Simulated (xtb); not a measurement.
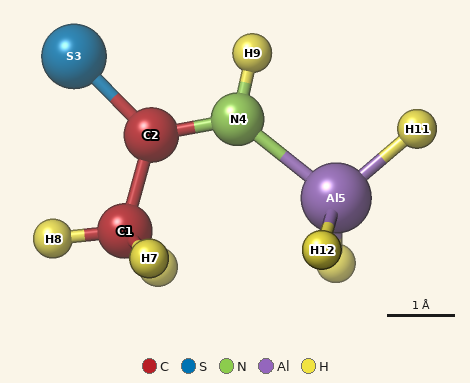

The structure as given in the input (ball-and-stick view, seen on its broad side; atoms are numbered from 1 in the order of the input). Sticks mark near contacts. Bond lengths as drawn: Al–H 1.60 Å, Al–N 1.91 Å, C–C 1.50 Å, C–H 1.09 Å, C–N 1.32 Å, C–S 1.67 Å and H–N 1.02 Å.

**Geometry relaxation, with input and output: C2H7AlNS (charge −1) (part 1 of 3)**

System: C2H7AlNS, charge −1.
Method: GFN2-xTB (xtb 6.7.1 later snapshot).

The geometry comes from this level: GFN2-xTB.

### Input file (struc.xyz)
```
12

C     -0.58463000    -1.39433000     0.41147000
C      0.08083000    -0.30733000     1.19517000
S      0.30987000    -0.48079000     2.83529000
N      0.45202000     0.74795000     0.49956000
Al     0.28893000     1.14987000    -1.35655000
H     -1.46944000    -0.98122000    -0.07239000
H      0.09393000    -1.71925000    -0.37713000
H     -0.85567000    -2.23177000     1.05073000
H      0.89991000     1.45839000     1.07542000
H     -1.27360000     1.14134000    -1.69835000
H      0.96158000     2.59716000    -1.41289000
H      1.09626000     0.02000000    -2.15034000
```

Machine: 1 thread of Arm Neoverse V1, 24 GiB of memory available, shared host.

Run as:
```bash
xtb struc.xyz --chrg -1 --opt vtight --gfn2 --parallel 1 | tee out.txt
```

### What the program printed
```
* xtb version 6.7.1
   ID    Z sym.   atoms
    1    6 C      1, 2
    2   16 S      3
    3    7 N      4
    4   13 Al     5
    5    1 H      6-12

           -------------------------------------------------
          |                Calculation Setup                |
           -------------------------------------------------

          program call               : xtb struc.xyz --chrg -1 --opt vtight --gfn2 --parallel 1
          coordinate file            : struc.xyz
          omp threads                :                     1

           -------------------------------------------------
          |                 G F N 2 - x T B                 |
           -------------------------------------------------

      * Hamiltonian:
        H0-scaling (s, p, d)           1.850000    2.230000    2.230000
        zeta-weighting                 0.500000
      * Dispersion:
        s8                             2.700000
        a1                             0.520000
        a2                             5.000000
        s9                             5.000000
      * Repulsion:
        kExp                           1.500000    1.000000
        rExp                           1.000000
      * Coulomb:
        alpha                          2.000000
        third order                    shell-resolved
        anisotropic                    true
        a3                             3.000000
        a5                             4.000000
        cn-shift                       1.200000
        cn-exp                         4.000000
        max-rad                        5.000000

          ...................................................
          :                      SETUP                      :
          :.................................................:
          :  # basis functions                  39          :
          :  # atomic orbitals                  37          :
          :  # shells                           19          :
          :  # electrons                        30          :
          :  max. iterations                   250          :
          :  Hamiltonian                  GFN2-xTB          :
          :  restarted?                      false          :
          :  GBSA solvation                  false          :
          :  PC potential                    false          :
          :  electronic temp.          300.0000000     K    :
          :  accuracy                    1.0000000          :
          :  -> integral cutoff          0.2500000E+02      :
          :  -> integral neglect         0.1000000E-07      :
          :  -> SCF convergence          0.1000000E-05 Eh   :
          :  -> wf. convergence          0.1000000E-03 e    :
          :  Broyden damping             0.4000000          :
          :  net charge                         -1          :
          :  unpaired electrons                  0          :
          ...................................................

 iter      E             dE          RMSdq      gap      omega  full diag
   1    -15.2913574 -0.152914E+02  0.733E+00    4.12       0.0  T
   2    -15.4559549 -0.164598E+00  0.998E+00    1.91       1.0  T
   3    -15.5183124 -0.623575E-01  0.783E+00    2.27       1.0  T
   4    -15.4584752  0.598372E-01  0.506E+00    1.64       1.0  T
   5    -15.5434033 -0.849282E-01  0.189E+00    2.43       1.0  T
   6    -15.5434916 -0.882714E-04  0.543E-01    2.51       1.0  T
   7    -15.5439369 -0.445260E-03  0.107E-01    2.46       1.0  T
   8    -15.5439419 -0.505970E-05  0.460E-02    2.46       1.0  T
   9    -15.5439425 -0.529401E-06  0.282E-02    2.46       1.0  T
  10    -15.5439443 -0.183424E-05  0.571E-03    2.45       5.1  T
  11    -15.5439444 -0.927755E-07  0.191E-03    2.45      15.1  T
  12    -15.5439444 -0.247697E-07  0.351E-04    2.45      82.2  T
  13    -15.5439444 -0.443741E-09  0.142E-04    2.45     202.9  T

   *** convergence criteria satisfied after 13 iterations ***

         #    Occupation            Energy/Eh            Energy/eV
      -------------------------------------------------------------
         1        2.0000           -0.5452256             -14.8363
       ...           ...                  ...                  ...
         9        2.0000           -0.3233436              -8.7986
        10        2.0000           -0.3141083              -8.5473
        11        2.0000           -0.2655501              -7.2260
        12        2.0000           -0.2359353              -6.4201
        13        2.0000           -0.2342529              -6.3743
        14        2.0000           -0.2272281              -6.1832
        15        2.0000           -0.2005494              -5.4572 (HOMO)
        16                         -0.1103438              -3.0026 (LUMO)
        17                          0.0020520               0.0558
        18                          0.0207961               0.5659
        19                          0.0225875               0.6146
        20                          0.0271987               0.7401
       ...                                ...                  ...
        37                          1.0898624              29.6567
      -------------------------------------------------------------
                  HL-Gap            0.0902056 Eh            2.4546 eV
             Fermi-level           -0.1554466 Eh           -4.2299 eV

 SCC (total)                   0 d,  0 h,  0 min,  0.008 sec
 SCC setup                      ...        0 min,  0.000 sec (  0.950%)
 Dispersion                     ...        0 min,  0.000 sec (  0.687%)
 classical contributions        ...        0 min,  0.000 sec (  0.129%)
 integral evaluation            ...        0 min,  0.001 sec ( 12.638%)
 iterations                     ...        0 min,  0.004 sec ( 59.703%)
 molecular gradient             ...        0 min,  0.002 sec ( 24.770%)
 printout                       ...        0 min,  0.000 sec (  0.939%)

         :::::::::::::::::::::::::::::::::::::::::::::::::::::
         ::                     SUMMARY                     ::
         :::::::::::::::::::::::::::::::::::::::::::::::::::::
         :: total energy             -15.388093337113 Eh    ::
         :: gradient norm              0.000322824840 Eh/a0 ::
         :: HOMO-LUMO gap              2.454620247763 eV    ::
         ::.................................................::
         :: SCC energy               -15.543932566867 Eh    ::
         :: -> isotropic ES            0.137783247469 Eh    ::
         :: -> anisotropic ES          0.008281864960 Eh    ::
         :: -> anisotropic XC          0.005882860343 Eh    ::
         :: -> dispersion             -0.010751123659 Eh    ::
         :: repulsion energy           0.155839229754 Eh    ::
         :: add. restraining           0.000000000000 Eh    ::
         :: total charge              -1.000000000000 e     ::
         :::::::::::::::::::::::::::::::::::::::::::::::::::::

      -----------------------------------------------------------
     |                   =====================                   |
     |                        A N C O P T                        |
     |                   =====================                   |
     |               Approximate Normal Coordinate               |
     |                Rational Function Optimizer                |
      -----------------------------------------------------------

          ...................................................
          :                      SETUP                      :
          :.................................................:
          :   optimization level         verytight          :
          :   max. optcycles                   240          :
          :   ANC micro-cycles                  20          :
          :   degrees of freedom                30          :
          :.................................................:
          :   RF solver                   davidson          :
          :   write xtbopt.log                true          :
          :   linear?                        false          :
          :   energy convergence         0.1000000E-06 Eh   :
          :   grad. convergence          0.2000000E-03 Eh/α :
          :   maximum RF displ.          1.0000000          :
          :   Hlow (freq-cutoff)         0.1000000E-01      :
          :   Hmax (freq-cutoff)         5.0000000          :
          :   S6 in model hess.         20.0000000          :
          ...................................................

generating ANC from exact Hessian ...
Using Lindh-Hessian (1995)
 Shifting diagonal of input Hessian by    9.2771023453522075E-003
 Lowest  eigenvalues of input Hessian
    0.000000    0.000000    0.000000    0.000000    0.000000    0.000000
    0.010000    0.011636    0.012831    0.015168    0.015204    0.016461
    0.019302    0.023956    0.024526    0.030963    0.057155    0.076043
 Highest eigenvalues
    0.922001    1.109877    1.171095    1.228026    1.621760    1.992793

........................................................................
.............................. CYCLE    1 ..............................
........................................................................

 iter      E             dE          RMSdq      gap      omega  full diag
   1    -15.5439444 -0.155439E+02  0.634E-05    2.45       0.0  T
   2    -15.5439444 -0.801315E-11  0.340E-05    2.45     847.8  T
   3    -15.5439444 -0.183142E-11  0.295E-05    2.45     978.6  T
     SCC iter.                  ...        0 min,  0.001 sec
     gradient                   ...        0 min,  0.002 sec
 * total energy  :   -15.3880933 Eh     change       -0.3215384E-10 Eh
   gradient norm :     0.0003229 Eh/α   predicted     0.0000000E+00 (-100.00%)
   displ. norm   :     0.0181689 α      lambda       -0.2586075E-05
   maximum displ.:     0.0121554 α      in ANC's #3, #4, #8, ...

........................................................................
.............................. CYCLE    2 ..............................
........................................................................

 iter      E             dE          RMSdq      gap      omega  full diag
   1    -15.5439524 -0.155440E+02  0.760E-02    2.46       0.0  T
   2    -15.5439538 -0.144977E-05  0.484E-02    2.45       1.0  T
   3    -15.5439538  0.168325E-07  0.197E-02    2.46       1.5  T
   4    -15.5439537  0.426906E-07  0.494E-03    2.45       5.8  T
   5    -15.5439539 -0.115944E-06  0.137E-03    2.46      21.1  T
   6    -15.5439539 -0.505322E-09  0.799E-04    2.45      36.1  T
   7    -15.5439539 -0.124551E-08  0.227E-04    2.46     126.9  T
     SCC iter.                  ...        0 min,  0.002 sec
     gradient                   ...        0 min,  0.002 sec
 * total energy  :   -15.3880924 Eh     change        0.9385408E-06 Eh
   gradient norm :     0.0006027 Eh/α   predicted    -0.1294306E-05 (-237.91%)
   displ. norm   :     0.0095398 α      lambda       -0.2758790E-05
   maximum displ.:     0.0063820 α      in ANC's #8, #4, #7, ...

........................................................................
.............................. CYCLE    3 ..............................
........................................................................

 iter      E             dE          RMSdq      gap      omega  full diag
   1    -15.5439700 -0.155440E+02  0.508E-02    2.46       0.0  T
   2    -15.5439705 -0.588858E-06  0.330E-02    2.46       1.0  T
   3    -15.5439705 -0.496355E-09  0.124E-02    2.45       2.3  T
   4    -15.5439705  0.836584E-08  0.230E-03    2.46      12.5  T
   5    -15.5439706 -0.283052E-07  0.630E-04    2.46      45.8  T
   6    -15.5439706 -0.822226E-09  0.357E-04    2.46      80.9  T
     SCC iter.                  ...        0 min,  0.002 sec
     gradient                   ...        0 min,  0.002 sec
 * total energy  :   -15.3880947 Eh     change       -0.2281968E-05 Eh
   gradient norm :     0.0001623 Eh/α   predicted    -0.1377442E-05 ( -39.64%)
   displ. norm   :     0.0077214 α      lambda       -0.4046987E-06
   maximum displ.:     0.0056229 α      in ANC's #3, #8, #2, ...

........................................................................
.............................. CYCLE    4 ..............................
........................................................................

 iter      E             dE          RMSdq      gap      omega  full diag
   1    -15.5439698 -0.155440E+02  0.162E-02    2.46       0.0  T
   2    -15.5439698 -0.369910E-07  0.107E-02    2.46       2.7  T
   3    -15.5439698 -0.109949E-09  0.336E-03    2.46       8.6  T
   4    -15.5439698 -0.429887E-09  0.746E-04    2.46      38.7  T
   5    -15.5439698 -0.119032E-08  0.350E-04    2.46      82.5  T
     SCC iter.                  ...        0 min,  0.002 sec
     gradient                   ...        0 min,  0.002 sec
 * total energy  :   -15.3880951 Eh     change       -0.3896957E-06 Eh
   gradient norm :     0.0001558 Eh/α   predicted    -0.2019940E-06 ( -48.17%)
   displ. norm   :     0.0208757 α      lambda       -0.7296024E-06
   maximum displ.:     0.0173044 α      in ANC's #3, #8, #2, ...

........................................................................
.............................. CYCLE    5 ..............................
........................................................................

 iter      E             dE          RMSdq      gap      omega  full diag
   1    -15.5439617 -0.155440E+02  0.278E-02    2.46       0.0  T
   2    -15.5439618 -0.663715E-07  0.191E-02    2.46       1.5  T
   3    -15.5439618 -0.437728E-08  0.455E-03    2.46       6.3  T
   4    -15.5439618 -0.388651E-09  0.131E-03    2.46      22.0  T
   5    -15.5439618 -0.106063E-09  0.744E-04    2.46      38.8  T
   6    -15.5439618 -0.275919E-08  0.246E-04    2.46     117.4  T
     SCC iter.                  ...        0 min,  0.002 sec
     gradient                   ...        0 min,  0.002 sec
 * total energy  :   -15.3880956 Eh     change       -0.5407132E-06 Eh
   gradient norm :     0.0001796 Eh/α   predicted    -0.3639102E-06 ( -32.70%)
   displ. norm   :     0.0092227 α      lambda       -0.3004995E-06
   maximum displ.:     0.0072201 α      in ANC's #3, #8, #2, ...

........................................................................
.............................. CYCLE    6 ..............................
........................................................................

 iter      E             dE          RMSdq      gap      omega  full diag
   1    -15.5439702 -0.155440E+02  0.198E-02    2.46       0.0  T
   2    -15.5439703 -0.618323E-07  0.134E-02    2.46       2.2  T
   3    -15.5439703 -0.205768E-08  0.390E-03    2.46       7.4  T
   4    -15.5439703 -0.600066E-09  0.635E-04    2.46      45.4  T
   5    -15.5439703 -0.176469E-09  0.320E-04    2.46      90.3  T
     SCC iter.                  ...        0 min,  0.002 sec
     gradient                   ...        0 min,  0.002 sec
 * total energy  :   -15.3880957 Eh     change       -0.7427546E-07 Eh
   gradient norm :     0.0001437 Eh/α   predicted    -0.1494588E-06 ( 101.22%)
   displ. norm   :     0.0026545 α      lambda       -0.1516483E-06
   maximum displ.:     0.0019576 α      in ANC's #8, #3, #10, ...

   *** GEOMETRY OPTIMIZATION CONVERGED AFTER 6 ITERATIONS ***

------------------------------------------------------------------------
 total energy gain   :        -0.0000023 Eh       -0.0015 kcal/mol
 total RMSD          :         0.0142540 a0        0.0075 Å
 total power (kW/mol):        -0.0010275 (step)   -0.1986 (real)
------------------------------------------------------------------------

 ANCopt (total)                0 d,  0 h,  0 min,  0.031 sec
 optimizer setup                ...        0 min,  0.000 sec (  0.260%)
 model hessian                  ...        0 min,  0.001 sec (  2.549%)
 ANC generation                 ...        0 min,  0.000 sec (  0.616%)
 coordinate transformation      ...        0 min,  0.000 sec (  0.115%)
 single point calculation       ...        0 min,  0.028 sec ( 91.410%)
 optimization log               ...        0 min,  0.000 sec (  1.446%)
 hessian update                 ...        0 min,  0.000 sec (  0.121%)
 rational function              ...        0 min,  0.000 sec (  1.419%)

================
 final structure:
================
```

The xtb run behind this (12 atoms in its input) took 0.07 s of wall time on one thread of Arm Neoverse V1. The machine was shared, so the time is rough.
